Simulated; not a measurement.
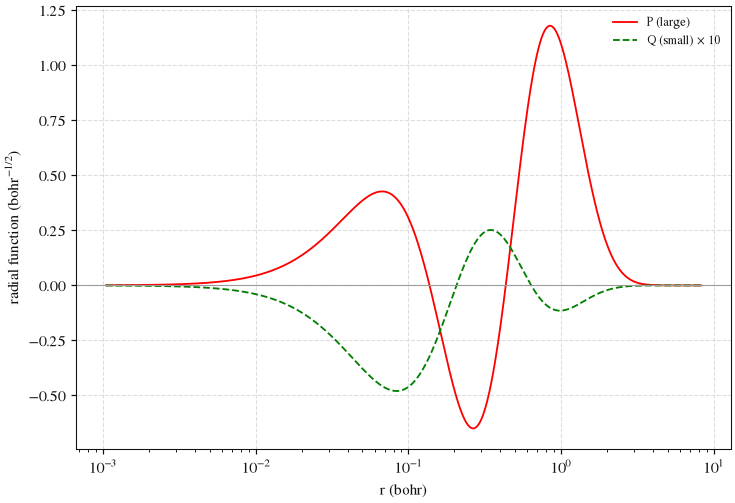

The Cd³⁺ ion; electrons: [Ar] 3d10 4s1 4p6 4d9 5s1 (4d3/2: 4, 4d5/2: 5). Computed with the in-house radial solver: Dirac Kohn-Sham, AM05, spin-unpolarised, spherical densities, finite nucleus.

```
Z 48
configuration [Ar] 3d10 4s1 4p6 4d9 5s1 5p0 6s0
relativity Dirac
functional am05,am05
spin unpolarised
j_filling energy
nucleus finite rms 4.6087 fm
c 137.035999084
```

Launched within a batch that task.json describes:
```bash
python run_ks.py task.json out
```

The plot shows the large and small radial components of one occupied spinor.

Which spinor (n, l, j) is it?

It is 4p3/2. The spinor has κ = −2: the large component has l = 1 and 2 radial nodes (r = 0.138 and 0.434 bohr), the small one has l = 2. The small component carries 0.042 % of the norm; ⟨r⟩ = 0.950 bohr and the eigenvalue is −107.4 eV. The nodes of P give n − l − 1 and its extent picks the shell; Q has as many nodes as P for κ < 0 and one more for κ > 0.

The run behind this took 0.12 s on one thread (processor not recorded).
